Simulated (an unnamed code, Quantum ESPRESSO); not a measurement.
# STM maps of silicene, 1 layer, part 3 of 3

Aim: filled- and empty-state images of silicene, 1 layer in the Tersoff-Hamann picture.

Quantum ESPRESSO 7.5; plane-wave DFT, LDA, GBRV ultrasoft pseudopotentials; geometry and cross-check by the unnamed code with PAW datasets.

So far. Step 4 (Electrostatic potential): The vacuum is flat to 0.1 meV/Å, so its level is well defined. Inside the slab the curve depends on the local part of the pseudopotentials; only the vacuum level has a meaning of its own.

## Step 10: The same in the unnamed code

A second code with its own PAW datasets, on the same atoms.

Level of this step: plane-wave DFT, PBE, unnamed-code PAW (unnamed code).

File input.yaml:

```yaml
crystal:
  lattice:
    - [3.87, 0.0, 0.0]
    - [-1.935, 3.3515183126, 0.0]
    - [0.0, 0.0, 16.45]
  atoms:
    - { symbol: Si, position: [0.6666666667, 0.3333333333, 0.4863221884] }
    - { symbol: Si, position: [0.3333333333, 0.6666666667, 0.5136778116] }
kpoints:
  mp_grid: { grid: [18, 18, 1] }
hamiltonian:
  xc: pbe
scf:
  occupations: { method: fermi_dirac, width: 0.05 }
  convergence: { dr2_threshold: 1.0e-08 }
output:
  band_densities:
    - { e_range: [-1.0, 0.0] }
    - { e_range: [0.0, 1.0] }
    - { e_range: [-0.3, 0.0] }
    - { e_range: [0.0, 2.2] }
  write_potential: true
  write_density: true
  volumetric_format: npy
```

The run is started by

```console
$ dft run input.yaml --threads 2 --pin off --max-ram 4096MiB --backend cpu --events-out ev --progress --plain --runs-dir out
```

Numbers of over 12 decimals in the logs are rounded to 6 here.

The program printed:

```text
[...]
Crystal: 2 atoms, lattice volume = 213.363 Å³
Basis set: ecut = 420 eV, 4243 PW (Γ)
Bands: 8, of which v1, the nominal top of the filled ones, is band 4 counted from 1 (3 counted from 0)
Symmetry: 12 space group operations
[...]
k-points: 37 of 324
[...]
SCF iter   1: F=—  HF=-1270.336328 eV  |F-HF|=—  |Δ(HF+E_count)|=         —  Δρ=7.59e-4  dr2=1.74e-3  ethr=1.77e-3  ⟨swp⟩=8.1  Hψ=3229  notcnv=0
[...]
SCF iter   6: F=-1270.341449 eV  HF=-1270.341449 eV  |F-HF|=5.83e-10  |Δ(HF+E_count)|=   1.20e-8  Δρ=4.62e-7  dr2=4.77e-10  ethr=8.07e-11  ⟨swp⟩=3.0  Hψ=1519  notcnv=0
SCF 1 converged in 6 iterations: F = -1270.341449 eV  dr2 = 4.77e-10
[...]
NSCF: frozen V_eff on 10 k-points
WARN: The output density's exchange-correlation potential varies sharply where the density is thin. Do not read a vacuum level from v_tot or v_xc, or from such a field of the output density. On a cell that repeats whose density bears no net charge and no dipole along the vacuum's axis use v_es (v_loc + v_h of the components); under efield.dipole_correction with no amplitude use v_es + v_field, which holds any externa [...]
SCF converged after 6 iterations
Free energy (F): -1270.341449 eV
[...]
Internal energy: -1270.340546 eV  (E = F + TS)
E sigma→0 (E₀):  -1270.340997 eV
Entropy (-TS):   -0.000903 eV (-0.451 meV/atom)
Fermi energy:    -2.512380 eV
[...]
--- Band table (eV; the first three rows and the last of 37) ---
[...]
--- Band densities, each state counted as filled ---
  window                                       electrons  max residual (eV)  cut levels
  e_range: [-1, 0]                              0.358025             9.0e-6           0
  e_range: [0, 1]                               0.611111             2.1e-4           0
  e_range: [-0.3, 0]                            0.024691             6.4e-6           0
  e_range: [0, 2.2]                             2.154321             2.2e-4           0
```

The job ended after 1 s (2 threads of AMD EPYC 9R45, shared host; peak memory 0.48 GiB; 1.9 s of CPU time).

This step gave:

```
free energy                                                                       : -1270.3414 eV
energy at zero smearing                                                           : -1270.3410 eV
smearing term TS                                                                  : 9.03e-4 eV
Fermi energy                                                                      : -2.512 eV
corrugation, -1 to 0 eV, current set at 3.5 Å                                     : 1.142 Å
decay constant κ of the states from -1 to 0 eV (the density falls as exp(−2κz))   : 1.465 Å⁻¹
apparent barrier height (κ/0.512)², -1 to 0 eV                                    : 8.176 eV
corrugation, 0 to 1 eV, current set at 2.5 Å                                      : 0.6851 Å
corrugation, 0 to 1 eV, current set at 3.5 Å                                      : 0.6268 Å
decay constant κ of the states from 0 to 1 eV (the density falls as exp(−2κz))    : 1.377 Å⁻¹
apparent barrier height (κ/0.512)², 0 to 1 eV                                     : 7.220 eV
decay constant κ of the states from -0.3 to 0 eV (the density falls as exp(−2κz)) : 1.485 Å⁻¹
apparent barrier height (κ/0.512)², -0.3 to 0 eV                                  : 8.402 eV
corrugation, 0 to 2.2 eV, current set at 2.5 Å                                    : 0.6852 Å
```

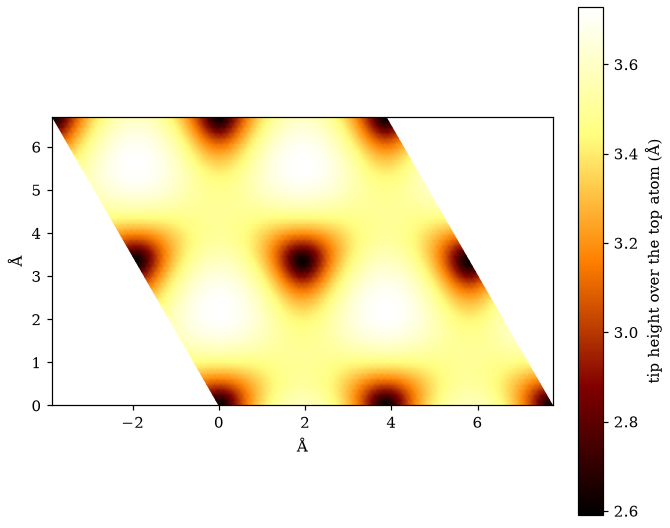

Tip height over the top atom over a1 and a2. Window -1 to 0 eV about the Fermi level; constant current, set by the mean density at 3.5 Å. The cell is repeated, with its origin at the lower left corner.

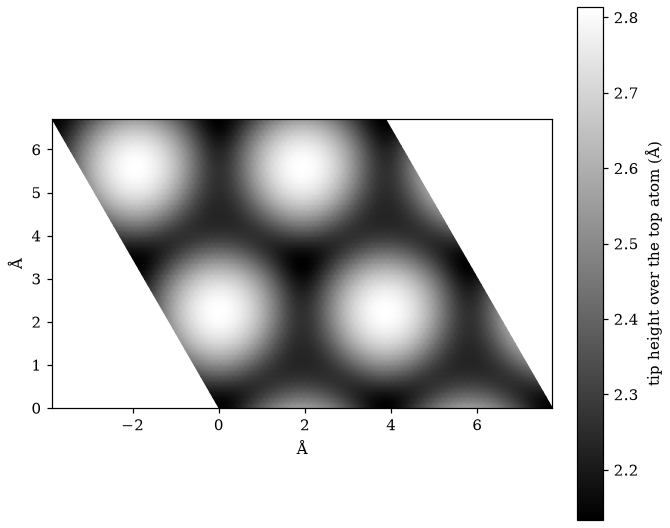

Tip height over the top atom over a1 and a2. Window 0 to 1 eV about the Fermi level; constant current, set by the mean density at 2.5 Å. The cell is repeated, with its origin at the lower left corner.

## Step 11: Ground state, with nosym = True

A sensitivity test on the input.

Level of this step: plane-wave DFT, LDA, GBRV ultrasoft pseudopotentials (Quantum ESPRESSO 7.5).

File scf.w0.in:

```
&control
  prefix = 'scf.w0'
  outdir = './out'
  pseudo_dir = './pseudo'
  calculation = 'scf'
  tprnfor = .true.
/
&system
  ibrav = 0
  nat = 2
  ntyp = 1
  ecutwfc = 40
  ecutrho = 200
  occupations = 'smearing'
  smearing = 'gaussian'
  degauss = 0.01
  nosym = .true.
/
&electrons
  conv_thr = 1e-07
  mixing_beta = 0.4
  electron_maxstep = 120
  mixing_mode = 'local-TF'
/
ATOMIC_SPECIES
  Si  28.0850  si_lda_v1.uspp.F.UPF
CELL_PARAMETERS angstrom
  3.86999999997357 0.00000000000000 0.00000000000000
  -1.93499999998679 3.35151831262289 0.00000000000000
  0.00000000000000 0.00000000000000 16.45000000000000
ATOMIC_POSITIONS crystal
  Si  0.666666666667 0.333333333333 0.486322188400
  Si  0.333333333333 0.666666666667 0.513677811600
K_POINTS automatic
  12 12 1 0 0 0
```

The run is started by

```console
$ OMP_NUM_THREADS=1 mpirun -n 2 pw.x -nk 2 -in scf.w0.in > scf.w0.out
```

The program printed:

```text
[banner, memory and clock lines left out]
Program PWSCF v.7.5 starts
[citation notice left out]

[...]
bravais-lattice index     =            0
     lattice parameter (alat)  =       7.3132  a.u.
     unit-cell volume          =    1439.8428 (a.u.)^3
     number of atoms/cell      =            2
     number of atomic types    =            1
     number of electrons       =         8.00
     number of Kohn-Sham states=            8
     kinetic-energy cutoff     =      40.0000  Ry
     charge density cutoff     =     200.0000  Ry
     scf convergence threshold =      1.0E-07
     mixing beta               =       0.4000
     number of iterations used =            8  local-TF  mixing
     Exchange-correlation= SLA  PZ   NOGX NOGC
                           (   1   1   0   0   0   0   0)

[...]
PseudoPot. # 1 for Si read from file:
     ./pseudo/si_lda_v1.uspp.F.UPF
     Pseudo is Ultrasoft + core correction, Zval =  4.0
     Generated by new atomic code, or converted to UPF format
     Using radial grid of  899 points,  6 beta functions with:
                l(1) =   0
                l(2) =   0
                l(3) =   1
                l(4) =   1
                l(5) =   2
                l(6) =   2
     Q(r) pseudized with  8 coefficients,  rinner =    0.900   0.900   0.900
                                                       0.900   0.900

     atomic species   valence    mass     pseudopotential
     Si                4.00    28.08500     Si( 1.00)

     No symmetry found

[...]
number of k points=    74  Gaussian smearing, width (Ry)=  0.0100
[...]
Dense  grid:    68959 G-vectors     FFT dimensions: (  36,  36, 144)

     Smooth grid:    49151 G-vectors     FFT dimensions: (  30,  30, 125)

     Initial potential from superposition of free atoms

     starting charge       7.9988, renormalised to       8.0000

     negative rho (up, down):  5.857E-04 0.000E+00
     Starting wfcs are    8 randomized atomic wfcs

     Self-consistent Calculation

     iteration #  1     ecut=    40.00 Ry     beta= 0.40
     Davidson diagonalization with overlap
     ethr =  1.00E-02,  avg # of iterations =  4.6

     Threshold (ethr) on eigenvalues was too large:
     Diagonalizing with lowered threshold

     Davidson diagonalization with overlap
     ethr =  7.92E-04,  avg # of iterations =  1.2

     negative rho (up, down):  1.727E-04 0.000E+00

     total energy              =     -19.16215640 Ry
     estimated scf accuracy    <       0.06746054 Ry

     iteration #  2     ecut=    40.00 Ry     beta= 0.40
[...]
negative rho (up, down):  7.877E-07 0.000E+00

[...]
total energy              =     -19.14591978 Ry
     estimated scf accuracy    <       0.03788474 Ry

     iteration #  3     ecut=    40.00 Ry     beta= 0.40
[...]
negative rho (up, down):  2.094E-08 0.000E+00

[...]
total energy              =     -19.14937834 Ry
     estimated scf accuracy    <       0.00287931 Ry

     iteration #  4     ecut=    40.00 Ry     beta= 0.40
[...]
total energy              =     -19.14854934 Ry
     estimated scf accuracy    <       0.00222952 Ry

     iteration #  5     ecut=    40.00 Ry     beta= 0.40
[...]
negative rho (up, down):  1.014E-05 0.000E+00

[...]
total energy              =     -19.14868068 Ry
     estimated scf accuracy    <       0.00056261 Ry

     iteration #  6     ecut=    40.00 Ry     beta= 0.40
[...]
negative rho (up, down):  9.910E-04 0.000E+00

[...]
total energy              =     -19.14864699 Ry
     estimated scf accuracy    <       0.00022005 Ry

     iteration #  7     ecut=    40.00 Ry     beta= 0.40
[...]
negative rho (up, down):  1.960E-03 0.000E+00

[...]
total energy              =     -19.14878341 Ry
     estimated scf accuracy    <       0.00009655 Ry

     iteration #  8     ecut=    40.00 Ry     beta= 0.40
[...]
negative rho (up, down):  8.255E-04 0.000E+00

[...]
total energy              =     -19.14879830 Ry
     estimated scf accuracy    <       0.00000416 Ry

     iteration #  9     ecut=    40.00 Ry     beta= 0.40
[...]
negative rho (up, down):  7.825E-04 0.000E+00

[...]
total energy              =     -19.14880127 Ry
     estimated scf accuracy    <       0.00000184 Ry

     iteration # 10     ecut=    40.00 Ry     beta= 0.40
[...]
negative rho (up, down):  7.807E-04 0.000E+00

[...]
End of self-consistent calculation

          k = 0.0000 0.0000 0.0000 (  6201 PWs)   bands (ev):

   -13.7774  -5.8736  -3.9611  -3.9611  -0.9679  -0.1624   0.2389   0.2389

          k = 0.0000 0.0962 0.0000 (  6183 PWs)   bands (ev):

   -13.6967  -5.8184  -4.5770  -4.1049  -0.5428  -0.1066   0.2947   0.5378

[...]
the Fermi energy is    -2.7008 ev

!    total energy              =     -19.14880151 Ry
     estimated scf accuracy    <       0.00000003 Ry
     smearing contrib. (-TS)   =      -0.00015672 Ry
     internal energy E=F+TS    =     -19.14864479 Ry

     The total energy is F=E-TS. E is the sum of the following terms:
     one-electron contribution =     -61.86346900 Ry
     hartree contribution      =      31.92765192 Ry
     xc contribution           =      -8.43916266 Ry
     ewald contribution        =      19.22633495 Ry

     convergence has been achieved in  10 iterations

     negative rho (up, down):  7.807E-04 0.000E+00

     Forces acting on atoms (cartesian axes, Ry/au):

     atom    1 type  1   force =     0.00000022   -0.00000026    0.00390820
     atom    2 type  1   force =    -0.00000022    0.00000026   -0.00390820

     Total force =     0.005527     Total SCF correction =     0.000037

[...]
```

Beside the run it was changed from:

| quantity | this run | unchanged run | difference |
| --- | --- | --- | --- |
| free energy (eV) | -260.5327 | -260.5327 | 0 |
| SCF iterations | 10 | 10 |  |

The free energy moves by +0 meV an atom.

## Step 12: Ground state, with no degauss

One more run, with a changed input.

File scf.bad.in:

```
&control
  prefix = 'scf.bad'
  outdir = './out'
  pseudo_dir = './pseudo'
  calculation = 'scf'
  tprnfor = .true.
/
&system
  ibrav = 0
  nat = 2
  ntyp = 1
  ecutwfc = 40
  ecutrho = 200
  occupations = 'smearing'
  smearing = 'gaussian'
/
&electrons
  conv_thr = 1e-07
  mixing_beta = 0.4
  electron_maxstep = 60
  mixing_mode = 'local-TF'
/
ATOMIC_SPECIES
  Si  28.0850  si_lda_v1.uspp.F.UPF
CELL_PARAMETERS angstrom
  3.86999999997357 0.00000000000000 0.00000000000000
  -1.93499999998679 3.35151831262289 0.00000000000000
  0.00000000000000 0.00000000000000 16.45000000000000
ATOMIC_POSITIONS crystal
  Si  0.666666666667 0.333333333333 0.486322188400
  Si  0.333333333333 0.666666666667 0.513677811600
K_POINTS automatic
  12 12 1 0 0 0
```

The run is started by

```console
$ OMP_NUM_THREADS=1 mpirun -n 2 pw.x -nk 2 -in scf.bad.in > scf.bad.out
```

The program printed:

```text
[banner, memory and clock lines left out]
Program PWSCF v.7.5 starts

          URL

 %%%%%%%%%%%%%%%%%%%%%%%%%%%%%%%%%%%%%%%%%%%%%%%%%%%%%%%%%%%%%%%%%%%%%%%%%%%%%%
     Error in routine  set_occupations (1):
      smearing requires a value for gaussian broadening (degauss)
 %%%%%%%%%%%%%%%%%%%%%%%%%%%%%%%%%%%%%%%%%%%%%%%%%%%%%%%%%%%%%%%%%%%%%%%%%%%%%%

     stopping ...
[the rest left out]
```

The program refused the input before any cycle.

The program's message: “Error in routine  set_occupations (1): smearing requires a value for gaussian broadening (degauss)”

The change that led to it: system.degauss left out.

The message: “set_occupations (1): smearing requires a value for gaussian broadening (degauss)”. Smearing needs a width: set degauss, in Ry.

## Step 13: What came out

- corrugation, -1 to 0 eV, current set at 3.5 Å: 1.08 Å
- corrugation, 0 to 1 eV, current set at 2.5 Å: 0.60 Å
- corrugation, 0 to 1 eV, current set at 3.5 Å: 0.65 Å
- corrugation, 0 to 2.2 eV, current set at 2.5 Å: 0.67 Å
- corrugation, 0 to 2.2 eV, current set at 3.5 Å: 0.80 Å
- work function: 4.79 eV

In words: The largest range of heights, 1.08 Å, belongs to the window -1 to 0 eV. For filled states (-1 to 0 eV) the brightest point lies 0.0 Å, in the plane, from a top Si atom, and the map's contrast (largest over least) is 29. For empty states (0 to 1 eV) the brightest point lies 0.0 Å, in the plane, from a top Si atom, and the map's contrast (largest over least) is 5.2. A free electron at the Fermi level would decay with κ = 0.512 √4.79 = 1.12 1/Å; the first window decays with 1.44 1/Å, as deeper states and momentum along the surface both add to κ. Corrugations from the two codes differ by at most 0.09 Å. The unnamed code ran under PBE. The images are Tersoff-Hamann maps for an s-wave tip at heights below those of a real microscope, with no tip-induced band bending.

[Logs are printed without paths, hosts, clocks, repeated set-up lines and the standing remarks that a program may print on its own settings, such as how far it seeks lower states.]

[Hosts, paths, dates, database ids (printed as entryN), source tags and the programs' standing remarks are cut or masked in the printed files.]

[Maps of the electrostatic potential energy from the unnamed code leave out the sawtooth potential of an applied field or a dipole correction, so their vacuum need not be flat; planar profiles and work functions include it.]
